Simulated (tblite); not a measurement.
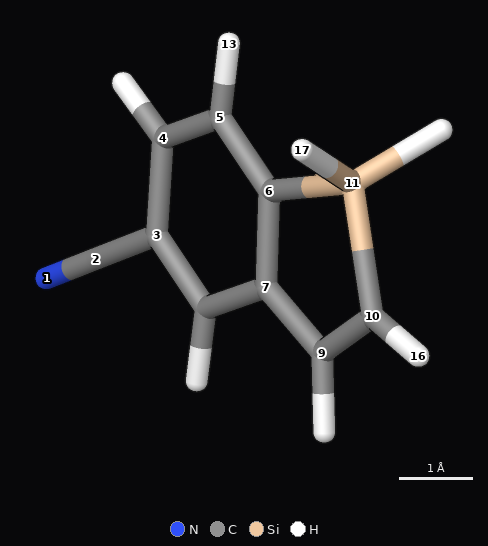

*The input geometry (stick view, seen at a tilt; atoms are numbered from 1 in the order of the input).*

Bond lengths as drawn: C–C 1.31 to 1.45 Å, C–H 1.07 to 1.10 Å, C–N 1.15 Å, C–Si 1.86 to 1.87 Å and H–Si 1.46 Å.

# C$_{9}$H$_{7}$NSi: geometry relaxation (part 1 of 2)

C$_{9}$H$_{7}$NSi, SMILES N#Cc1ccc2c(c1)C=C[SiH2]2, computed with GFN2-xTB geometry optimisation, gas phase (tblite 0.8.0).

It belongs to a series of runs on one base structure; here: constitutional isomer.

Input
```
{"job": {"kind": "relax", "xc": "GFN2-xTB", "basis": "xTB"}, "charge": 0, "multiplicity": 1}
N     -4.264300    -1.762600     0.430800
C     -3.261500    -1.215100     0.296900
C     -1.986700    -0.528300     0.166100
C     -2.018700     0.847600     0.003200
C     -0.810600     1.473800    -0.115300
C      0.330200     0.730400    -0.102700
C      0.413400    -0.625300     0.043700
C     -0.832500    -1.265500     0.189200
C      1.706500    -1.213700     0.045600
C      2.730900    -0.416600    -0.094200
Si     2.093500     1.318000    -0.260100
H     -2.940800     1.388700     0.000300
H     -0.734900     2.553400    -0.236900
H     -0.927300    -2.325300     0.304700
H      1.872200    -2.299500     0.159800
H      3.773200    -0.698400    -0.109500
H      2.478600     2.179600     0.851400
H      2.369900     1.865000    -1.584600
```

The first line tells a small driver script what to run in tblite; the rest is the geometry in Å.

Command:
```bash
OMP_NUM_THREADS=1 python <driver script> task.json out
```

The program's output
```
step      E/eV     max force
  0    -745.49729    3.020
  1    -745.68870    1.777
  2    -745.75854    0.641
  3    -745.78363    0.374
  4    -745.80374    0.439
  5    -745.80966    1.246
  6    -745.81907    0.380
  7    -745.82489    0.238
  8    -745.83240    0.181
  9    -745.83844    0.197
 10    -745.84455    0.189
 11    -745.84770    0.126
 12    -745.84974    0.128
 13    -745.85147    0.118
 14    -745.85302    0.095
 15    -745.85393    0.062
 16    -745.85439    0.043
 17    -745.85471    0.044
 18    -745.85498    0.042
 19    -745.85519    0.038
 20    -745.85539    0.042
 21    -745.85560    0.053
 22    -745.85580    0.046
 23    -745.85596    0.033
 24    -745.85608    0.034
 25    -745.85618    0.026
 26    -745.85625    0.020
 27    -745.85630    0.014
 28    -745.85633    0.014
 29    -745.85635    0.013
 30    -745.85636    0.012
 31    -745.85638    0.012
 32    -745.85640    0.012
 33    -745.85642    0.011
 34    -745.85643    0.011
 35    -745.85645    0.014
 36    -745.85646    0.013
 37    -745.85647    0.010
 38    -745.85649    0.011
 39    -745.85650    0.011
 40    -745.85651    0.009
```

Trajectory as extended XYZ (Å, eV, eV/Å), 27 of the 41 frames kept, from step=0 to step=40
```
18
Properties=species:S:1:pos:R:3:forces:R:3 step=0 energy=-745.49729
N    -4.2643   -1.7626    0.4308    0.5670   0.3350  -0.1280
C    -3.2615   -1.2151    0.2969    0.4900   0.1250   0.0950
C    -1.9867   -0.5283    0.1661   -2.1740  -0.6620   0.0540
C    -2.0187    0.8476    0.0032   -0.1470   0.0320   0.1310
C    -0.8106    1.4738   -0.1153   -0.2270   0.9950  -0.1720
C     0.3302    0.7304   -0.1027    1.7260   1.3780  -0.2140
C     0.4134   -0.6253    0.0437   -2.6690  -1.3730   0.3370
C    -0.8325   -1.2655    0.1892    1.1340  -0.4150  -0.0730
C     1.7065   -1.2137    0.0456    0.0600  -2.6840   0.2850
C     2.7309   -0.4166   -0.0942    1.6540   1.3060  -0.1890
Si    2.0935    1.3180   -0.2601    0.5500   1.1280  -0.1930
H    -2.9408    1.3887    0.0003   -0.3510   0.1070  -0.0220
H    -0.7349    2.5534   -0.2369   -0.1040  -0.2530   0.0350
H    -0.9273   -2.3253    0.3047    0.1620  -0.4630   0.0700
H     1.8722   -2.2995    0.1598   -0.5430   0.4700  -0.0280
H     3.7732   -0.6984   -0.1095   -0.2040  -0.2480   0.0280
H     2.4786    2.1796    0.8514    0.0510   0.1060   0.0320
H     2.3699    1.8650   -1.5846    0.0260   0.1170  -0.0480
18
Properties=species:S:1:pos:R:3:forces:R:3 step=2 energy=-745.75854
N    -4.2539   -1.7565    0.4281   -0.1050  -0.0630  -0.0200
C    -3.2528   -1.2136    0.2996   -0.0490  -0.0540   0.0800
C    -2.0226   -0.5396    0.1660    0.0710   0.0180  -0.0680
C    -2.0236    0.8435    0.0071    0.0970  -0.0180   0.0720
C    -0.8069    1.4876   -0.1190    0.0210  -0.2150  -0.0240
C     0.3579    0.7561   -0.1062    0.1680  -0.1070   0.0230
C     0.3785   -0.6438    0.0486    0.0180   0.1890   0.0010
C    -0.8324   -1.2792    0.1892   -0.3930  -0.0530  -0.0220
C     1.7168   -1.2432    0.0482   -0.2130   0.0790   0.0040
C     2.7423   -0.4019   -0.0954    0.0870   0.0580   0.0160
Si    2.1107    1.3441   -0.2648    0.5000   0.3930  -0.0810
H    -2.9495    1.3916   -0.0003   -0.1340   0.0260  -0.0130
H    -0.7382    2.5526   -0.2367   -0.1430   0.2160  -0.0200
H    -0.9223   -2.3376    0.3065    0.1270  -0.4970   0.0680
H     1.8607   -2.3008    0.1604   -0.2370  -0.3100   0.0430
H     3.7748   -0.7062   -0.1089   -0.0500  -0.1720   0.0150
H     2.4806    2.1840    0.8535    0.1360   0.2700   0.1810
H     2.3711    1.8694   -1.5876    0.0980   0.2410  -0.2570
18
Properties=species:S:1:pos:R:3:forces:R:3 step=3 energy=-745.78363
N    -4.2548   -1.7571    0.4274   -0.0770  -0.0540  -0.0140
C    -3.2529   -1.2146    0.3014   -0.1550  -0.0720   0.0660
C    -2.0243   -0.5403    0.1647   -0.0330  -0.0270  -0.0260
C    -2.0226    0.8420    0.0090    0.0170   0.1480   0.0250
C    -0.8049    1.4844   -0.1198   -0.0240   0.0450  -0.0290
C     0.3630    0.7568   -0.1060    0.2070  -0.0460   0.0060
C     0.3774   -0.6412    0.0489   -0.2210  -0.0150   0.0280
C    -0.8425   -1.2824    0.1890    0.2030  -0.0940  -0.0420
C     1.7154   -1.2418    0.0481   -0.1970  -0.1150   0.0320
C     2.7422   -0.4008   -0.0949    0.1090   0.0640   0.0080
Si    2.1225    1.3545   -0.2669    0.2730   0.1380  -0.0330
H    -2.9531    1.3925   -0.0006    0.0210  -0.0520  -0.0050
H    -0.7413    2.5570   -0.2371   -0.1400  -0.0120   0.0020
H    -0.9192   -2.3483    0.3080    0.0960  -0.2440   0.0360
H     1.8551   -2.3079    0.1614   -0.2410  -0.0390   0.0130
H     3.7748   -0.7106   -0.1086   -0.0950  -0.1520   0.0160
H     2.4834    2.1896    0.8572    0.1470   0.2770   0.1760
H     2.3731    1.8745   -1.5929    0.1100   0.2480  -0.2580
18
Properties=species:S:1:pos:R:3:forces:R:3 step=5 energy=-745.80966
N    -4.2649   -1.7634    0.4263    0.8110   0.4230  -0.0950
C    -3.2553   -1.2161    0.3066   -1.1140  -0.5470   0.1140
C    -2.0299   -0.5439    0.1619    0.1440  -0.0220   0.0350
C    -2.0208    0.8440    0.0130    0.1010  -0.0440  -0.0350
C    -0.7989    1.4837   -0.1227   -0.0340   0.0740   0.0140
C     0.3781    0.7606   -0.1061   -0.0280   0.0500  -0.0110
C     0.3688   -0.6395    0.0506   -0.0260  -0.0500  -0.0040
C    -0.8496   -1.2956    0.1871    0.3250   0.0410  -0.0300
C     1.7081   -1.2427    0.0492   -0.0610  -0.0620   0.0290
C     2.7409   -0.3998   -0.0930   -0.0240  -0.0960   0.0140
Si    2.1524    1.3756   -0.2714   -0.1070  -0.1540   0.0280
H    -2.9568    1.3911   -0.0012    0.1420  -0.0710   0.0110
H    -0.7534    2.5609   -0.2374   -0.0690  -0.1170   0.0020
H    -0.9091   -2.3724    0.3115    0.0520   0.1490  -0.0220
H     1.8331   -2.3184    0.1634   -0.1760   0.2300  -0.0190
H     3.7708   -0.7261   -0.1072   -0.1440  -0.1080   0.0180
H     2.4957    2.2128    0.8710    0.1120   0.1430  -0.0240
H     2.3822    1.8957   -1.6134    0.0960   0.1610  -0.0250
18
Properties=species:S:1:pos:R:3:forces:R:3 step=6 energy=-745.81907
N    -4.2649   -1.7640    0.4256   -0.2780  -0.1610   0.0390
C    -3.2649   -1.2202    0.3090    0.3110   0.2080  -0.0660
C    -2.0287   -0.5452    0.1617   -0.0630  -0.1790   0.0750
C    -2.0178    0.8435    0.0137    0.0120  -0.1580  -0.0310
C    -0.7969    1.4839   -0.1233   -0.0290   0.0700   0.0210
C     0.3807    0.7628   -0.1062    0.0150   0.0150  -0.0130
C     0.3676   -0.6394    0.0509    0.0190   0.0350  -0.0220
C    -0.8470   -1.2996    0.1860    0.1410   0.1010  -0.0110
C     1.7031   -1.2443    0.0502    0.1170   0.1500  -0.0060
C     2.7407   -0.4013   -0.0922   -0.2180  -0.1620   0.0250
Si    2.1603    1.3791   -0.2723   -0.1670  -0.1260   0.0250
H    -2.9556    1.3894   -0.0012    0.1760  -0.0790   0.0150
H    -0.7587    2.5602   -0.2375   -0.0370  -0.0760  -0.0050
H    -0.9049   -2.3776    0.3123    0.0510   0.2010  -0.0340
H     1.8227   -2.3173    0.1636   -0.1380   0.1370  -0.0090
H     3.7664   -0.7330   -0.1064   -0.0680  -0.1220   0.0180
H     2.5020    2.2235    0.8756    0.0810   0.0500  -0.1410
H     2.3871    1.9059   -1.6212    0.0760   0.0960   0.1200
18
Properties=species:S:1:pos:R:3:forces:R:3 step=8 energy=-745.83240
N    -4.2679   -1.7663    0.4262    0.0530   0.0430  -0.0100
C    -3.2665   -1.2190    0.3079   -0.0090  -0.0670   0.0050
C    -2.0274   -0.5524    0.1652    0.0140  -0.0040   0.0030
C    -2.0145    0.8353    0.0121    0.0460  -0.0970   0.0080
C    -0.7979    1.4844   -0.1220   -0.0240  -0.1050   0.0080
C     0.3793    0.7644   -0.1068    0.0000   0.0660  -0.0080
C     0.3701   -0.6359    0.0495   -0.0110   0.0900  -0.0130
C    -0.8386   -1.2954    0.1852   -0.1260   0.0320   0.0170
C     1.7010   -1.2414    0.0510   -0.0790   0.0440  -0.0040
C     2.7359   -0.4066   -0.0914    0.0400   0.0780  -0.0110
Si    2.1536    1.3726   -0.2711    0.0500   0.0860  -0.0150
H    -2.9456    1.3844   -0.0003    0.0230  -0.0340   0.0070
H    -0.7625    2.5566   -0.2379   -0.0440   0.0380  -0.0100
H    -0.9005   -2.3677    0.3105    0.0890  -0.0020  -0.0100
H     1.8120   -2.3087    0.1631   -0.1010  -0.0910   0.0190
H     3.7595   -0.7414   -0.1051   -0.0210  -0.1120   0.0160
H     2.5084    2.2292    0.8685    0.0500  -0.0090  -0.1700
H     2.3929    1.9142   -1.6163    0.0500   0.0450   0.1680
18
Properties=species:S:1:pos:R:3:forces:R:3 step=9 energy=-745.83844
N    -4.2710   -1.7684    0.4261    0.1460   0.1050  -0.0220
C    -3.2689   -1.2201    0.3084   -0.0810  -0.1530   0.0220
C    -2.0275   -0.5584    0.1672    0.0220   0.0490  -0.0220
C    -2.0106    0.8280    0.0119   -0.0140  -0.0200   0.0210
C    -0.7979    1.4829   -0.1216    0.0020  -0.0800  -0.0080
C     0.3816    0.7681   -0.1075   -0.0220   0.0530  -0.0040
C     0.3694   -0.6318    0.0488   -0.0110   0.1170  -0.0100
C    -0.8359   -1.2947    0.1845   -0.1710  -0.0070   0.0320
C     1.6964   -1.2389    0.0518   -0.1110  -0.0140  -0.0070
C     2.7330   -0.4087   -0.0906    0.1150   0.1300  -0.0230
Si    2.1561    1.3740   -0.2714    0.0940   0.1110  -0.0200
H    -2.9389    1.3799    0.0003   -0.0290  -0.0250   0.0060
H    -0.7688    2.5553   -0.2385   -0.0440   0.0360  -0.0070
H    -0.8934   -2.3658    0.3098    0.0950  -0.0540  -0.0050
H     1.7974   -2.3062    0.1636   -0.0620  -0.1270   0.0240
H     3.7531   -0.7531   -0.1035    0.0010  -0.0840   0.0130
H     2.5168    2.2384    0.8631    0.0330  -0.0460  -0.1840
H     2.4001    1.9259   -1.6140    0.0370   0.0100   0.1930
18
Properties=species:S:1:pos:R:3:forces:R:3 step=11 energy=-745.84770
N    -4.2752   -1.7701    0.4254    0.0480   0.0480  -0.0080
C    -3.2715   -1.2266    0.3100   -0.0010  -0.1070   0.0120
C    -2.0289   -0.5679    0.1696    0.0130   0.0670  -0.0330
C    -2.0052    0.8160    0.0127   -0.0760   0.0980   0.0200
C    -0.7982    1.4797   -0.1217   -0.0190   0.0550  -0.0260
C     0.3865    0.7776   -0.1090   -0.0190   0.0040   0.0000
C     0.3656   -0.6209    0.0473   -0.0160   0.0180   0.0100
C    -0.8357   -1.2944    0.1846   -0.0050  -0.0140   0.0250
C     1.6863   -1.2344    0.0525   -0.0200  -0.0360  -0.0170
C     2.7298   -0.4096   -0.0897    0.0500  -0.0040  -0.0110
Si    2.1658    1.3809   -0.2729    0.0300  -0.0390   0.0050
H    -2.9292    1.3705    0.0017   -0.1230   0.0090   0.0040
H    -0.7832    2.5534   -0.2396   -0.0380   0.0080  -0.0020
H    -0.8753   -2.3662    0.3085    0.0700  -0.0620  -0.0010
H     1.7671   -2.3063    0.1654    0.0100  -0.0180   0.0110
H     3.7419   -0.7787   -0.1001    0.0210  -0.0010   0.0050
H     2.5347    2.2544    0.8459    0.0380  -0.0270  -0.0910
H     2.4158    1.9488   -1.6023    0.0370   0.0010   0.0980
18
Properties=species:S:1:pos:R:3:forces:R:3 step=12 energy=-745.84974
N    -4.2754   -1.7694    0.4252   -0.0240  -0.0060   0.0020
C    -3.2702   -1.2300    0.3103    0.0600  -0.0290  -0.0020
C    -2.0292   -0.5680    0.1693    0.0010   0.0250  -0.0160
C    -2.0061    0.8160    0.0134   -0.0520   0.0870   0.0100
C    -0.7991    1.4801   -0.1224   -0.0360   0.0500  -0.0160
C     0.3868    0.7797   -0.1093   -0.0260   0.0020  -0.0010
C     0.3644   -0.6183    0.0473   -0.0050  -0.0310   0.0140
C    -0.8365   -1.2944    0.1854    0.0600  -0.0020   0.0090
C     1.6844   -1.2339    0.0521    0.0210  -0.0150  -0.0140
C     2.7303   -0.4096   -0.0899   -0.0130  -0.0740  -0.0010
Si    2.1680    1.3814   -0.2730   -0.0130  -0.1000   0.0150
H    -2.9306    1.3690    0.0021   -0.1270   0.0180   0.0040
H    -0.7866    2.5534   -0.2399   -0.0320   0.0280  -0.0050
H    -0.8701   -2.3675    0.3081    0.0490  -0.0220  -0.0020
H     1.7621   -2.3073    0.1661    0.0170   0.0290   0.0030
H     3.7408   -0.7834   -0.0993    0.0220   0.0140   0.0030
H     2.5387    2.2558    0.8392    0.0520   0.0080  -0.0270
H     2.4195    1.9525   -1.5964    0.0460   0.0200   0.0240
18
Properties=species:S:1:pos:R:3:forces:R:3 step=14 energy=-745.85302
N    -4.2751   -1.7678    0.4249   -0.0330  -0.0450   0.0070
C    -3.2657   -1.2367    0.3104    0.0610   0.0710  -0.0160
C    -2.0286   -0.5660    0.1680   -0.0050  -0.0390   0.0190
C    -2.0109    0.8201    0.0148   -0.0370  -0.0150  -0.0070
C    -0.8028    1.4831   -0.1240   -0.0370   0.0190   0.0080
C     0.3844    0.7824   -0.1097   -0.0390  -0.0020   0.0000
C     0.3635   -0.6157    0.0479    0.0190  -0.0290   0.0030
C    -0.8355   -1.2938    0.1872    0.0380   0.0100  -0.0160
C     1.6825   -1.2343    0.0507    0.0250  -0.0090   0.0080
C     2.7312   -0.4135   -0.0905   -0.0360  -0.0840   0.0040
Si    2.1692    1.3756   -0.2722   -0.0360  -0.0620   0.0100
H    -2.9405    1.3682    0.0030   -0.0520  -0.0020   0.0060
H    -0.7926    2.5559   -0.2408   -0.0140   0.0470  -0.0110
H    -0.8604   -2.3694    0.3073    0.0030   0.0500  -0.0020
H     1.7577   -2.3076    0.1672    0.0130   0.0230  -0.0030
H     3.7411   -0.7883   -0.0981    0.0220   0.0110  -0.0020
H     2.5469    2.2568    0.8277    0.0590   0.0300   0.0470
H     2.4270    1.9575   -1.5855    0.0480   0.0260  -0.0570
18
Properties=species:S:1:pos:R:3:forces:R:3 step=15 energy=-745.85393
N    -4.2748   -1.7678    0.4249    0.0050  -0.0310   0.0030
C    -3.2642   -1.2382    0.3103    0.0130   0.0590  -0.0100
C    -2.0281   -0.5660    0.1679    0.0000  -0.0190   0.0200
C    -2.0133    0.8212    0.0151   -0.0300  -0.0470  -0.0080
C    -0.8049    1.4844   -0.1243   -0.0360   0.0160   0.0120
C     0.3825    0.7832   -0.1098   -0.0250  -0.0040   0.0010
C     0.3637   -0.6153    0.0481    0.0150   0.0040  -0.0040
C    -0.8342   -1.2934    0.1875   -0.0020   0.0090  -0.0170
C     1.6819   -1.2350    0.0505    0.0060  -0.0140   0.0140
C     2.7312   -0.4164   -0.0907   -0.0090  -0.0330   0.0000
Si    2.1688    1.3723   -0.2717   -0.0170   0.0020  -0.0010
H    -2.9450    1.3678    0.0034   -0.0160  -0.0190   0.0060
H    -0.7950    2.5578   -0.2413   -0.0100   0.0260  -0.0090
H    -0.8570   -2.3689    0.3070   -0.0100   0.0470   0.0000
H     1.7564   -2.3071    0.1676    0.0090  -0.0160   0.0000
H     3.7415   -0.7897   -0.0978    0.0200   0.0040  -0.0030
H     2.5511    2.2578    0.8249    0.0470   0.0080   0.0390
H     2.4307    1.9598   -1.5831    0.0380   0.0070  -0.0440
18
Properties=species:S:1:pos:R:3:forces:R:3 step=17 energy=-745.85471
N    -4.2736   -1.7690    0.4248    0.0320  -0.0080  -0.0030
C    -3.2638   -1.2373    0.3100   -0.0350   0.0010   0.0040
C    -2.0278   -0.5669    0.1688   -0.0030   0.0200   0.0020
C    -2.0161    0.8202    0.0149    0.0020  -0.0070  -0.0040
C    -0.8081    1.4857   -0.1240   -0.0150  -0.0040   0.0050
C     0.3802    0.7842   -0.1099    0.0000   0.0150   0.0010
C     0.3641   -0.6146    0.0481   -0.0030   0.0230  -0.0070
C    -0.8333   -1.2926    0.1868   -0.0180   0.0100  -0.0060
C     1.6813   -1.2363    0.0511   -0.0050  -0.0060   0.0080
C     2.7310   -0.4196   -0.0908    0.0140   0.0320  -0.0050
Si    2.1686    1.3708   -0.2715    0.0080   0.0430  -0.0070
H    -2.9488    1.3660    0.0041   -0.0020  -0.0310   0.0050
H    -0.7978    2.5600   -0.2422   -0.0150  -0.0110  -0.0030
H    -0.8547   -2.3670    0.3069   -0.0150   0.0080   0.0030
H     1.7550   -2.3079    0.1679    0.0030  -0.0350   0.0050
H     3.7424   -0.7912   -0.0976    0.0030   0.0020  -0.0030
H     2.5570    2.2593    0.8245    0.0270  -0.0290   0.0040
H     2.4357    1.9624   -1.5834    0.0220  -0.0210   0.0010
18
Properties=species:S:1:pos:R:3:forces:R:3 step=18 energy=-745.85498
N    -4.2728   -1.7700    0.4248    0.0180  -0.0090  -0.0020
C    -3.2642   -1.2364    0.3099   -0.0300  -0.0160   0.0070
C    -2.0279   -0.5669    0.1692   -0.0030   0.0170  -0.0060
C    -2.0170    0.8196    0.0147    0.0080   0.0210  -0.0010
C    -0.8096    1.4862   -0.1238    0.0080  -0.0090  -0.0020
C     0.3795    0.7850   -0.1099    0.0080   0.0210   0.0010
C     0.3641   -0.6139    0.0479   -0.0060   0.0140  -0.0040
C    -0.8333   -1.2921    0.1864   -0.0090   0.0140   0.0000
C     1.6812   -1.2368    0.0515   -0.0010   0.0030   0.0010
C     2.7310   -0.4201   -0.0909    0.0080   0.0350  -0.0030
Si    2.1687    1.3715   -0.2717    0.0090   0.0290  -0.0050
H    -2.9501    1.3646    0.0044   -0.0040  -0.0270   0.0030
H    -0.7992    2.5606   -0.2426   -0.0180  -0.0190   0.0000
H    -0.8545   -2.3660    0.3069   -0.0150  -0.0070   0.0030
H     1.7546   -2.3091    0.1681   -0.0010  -0.0130   0.0040
H     3.7429   -0.7917   -0.0977   -0.0100   0.0060  -0.0030
H     2.5598    2.2592    0.8249    0.0210  -0.0360  -0.0050
H     2.4380    1.9628   -1.5839    0.0180  -0.0250   0.0120
18
Properties=species:S:1:pos:R:3:forces:R:3 step=20 energy=-745.85539
N    -4.2715   -1.7725    0.4247   -0.0170  -0.0190   0.0010
C    -3.2649   -1.2355    0.3100    0.0100  -0.0170   0.0050
C    -2.0285   -0.5661    0.1695   -0.0060   0.0000  -0.0100
C    -2.0184    0.8198    0.0145    0.0060   0.0180   0.0060
C    -0.8115    1.4867   -0.1235    0.0250   0.0030  -0.0100
C     0.3788    0.7871   -0.1099    0.0180   0.0000   0.0000
C     0.3641   -0.6123    0.0475   -0.0010  -0.0040   0.0030
C    -0.8338   -1.2905    0.1858    0.0070   0.0050   0.0070
C     1.6813   -1.2372    0.0521    0.0000   0.0190  -0.0080
C     2.7311   -0.4195   -0.0913   -0.0130   0.0080   0.0020
Si    2.1690    1.3733   -0.2721    0.0030  -0.0150   0.0020
H    -2.9530    1.3612    0.0052   -0.0080  -0.0020   0.0000
H    -0.8024    2.5607   -0.2432   -0.0160  -0.0070   0.0010
H    -0.8549   -2.3645    0.3071   -0.0130  -0.0030   0.0000
H     1.7542   -2.3111    0.1687   -0.0050   0.0420  -0.0010
H     3.7432   -0.7917   -0.0979   -0.0220   0.0150  -0.0030
H     2.5656    2.2568    0.8251    0.0170  -0.0250   0.0030
H     2.4429    1.9618   -1.5838    0.0130  -0.0170   0.0030
```

Timing: the GFN2-xTB geometry optimisation behind this (18 atoms in its input) needed 0.3 s on one thread of Arm Neoverse V2, with a peak memory of 0.18 GiB. The host was shared with other jobs, which can slow a run.
